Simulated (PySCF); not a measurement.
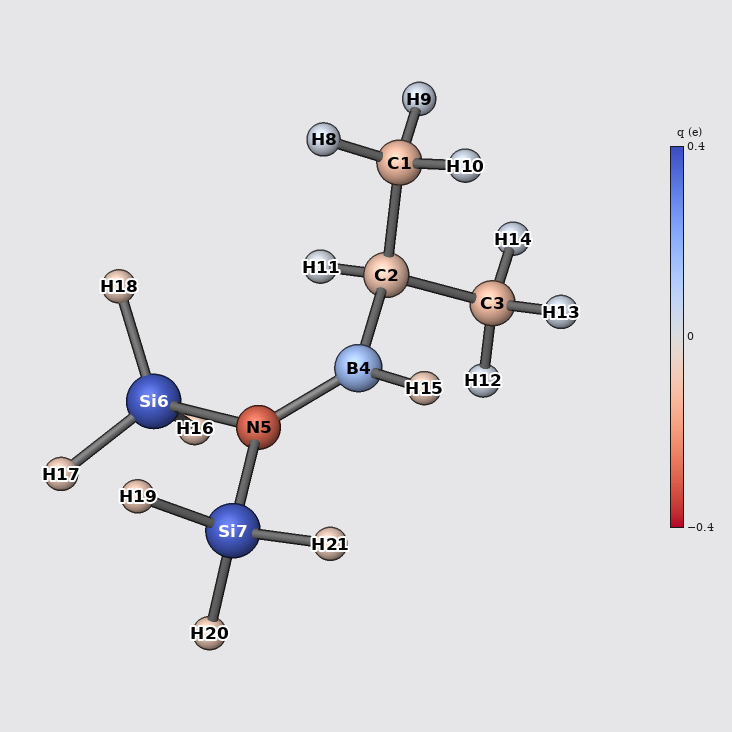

Atoms are coloured by their Hirshfeld charges. The geometry was computed by an optimisation with GFN2-xTB. No frequency run is at hand to confirm it as a minimum. Method: PBE0/pcSseg-1, gas phase (PySCF 2.14.0).

Q: Which atom carries the highest charge (most positive or least negative)?

A: Si6, Si7 (0.36 e).

Q: And the lowest?

A: N5 (−0.28 e).

Give the Hirshfeld charges atom by atom.

| atom | value (e) |
| --- | --- |
| C1 | −0.12 |
| C2 | −0.09 |
| C3 | −0.12 |
| B4 | 0.15 |
| N5 | −0.28 |
| Si6 | 0.36 |
| Si7 | 0.36 |
| H8 | 0.04 |
| H9 | 0.04 |
| H10 | 0.04 |
| H11 | 0.02 |
| H12 | 0.04 |
| H13 | 0.04 |
| H14 | 0.04 |
| H15 | −0.07 |
| H16 | −0.07 |
| H17 | −0.07 |
| H18 | −0.07 |
| H19 | −0.08 |
| H20 | −0.08 |
| H21 | −0.07 |

The geometry is semi-empirical. Around B, Si such bond lengths and angles can be off by a tenth of an ångström or more and by several degrees, and values that hang on the shape move with them.

Time and hardware: the PBE0/pcSseg-1 NMR shielding run behind this (21 atoms in its input) took 63 s of wall time on one thread of Arm Neoverse N1, with a peak memory of 0.93 GiB. The host was shared, so the time is rough.
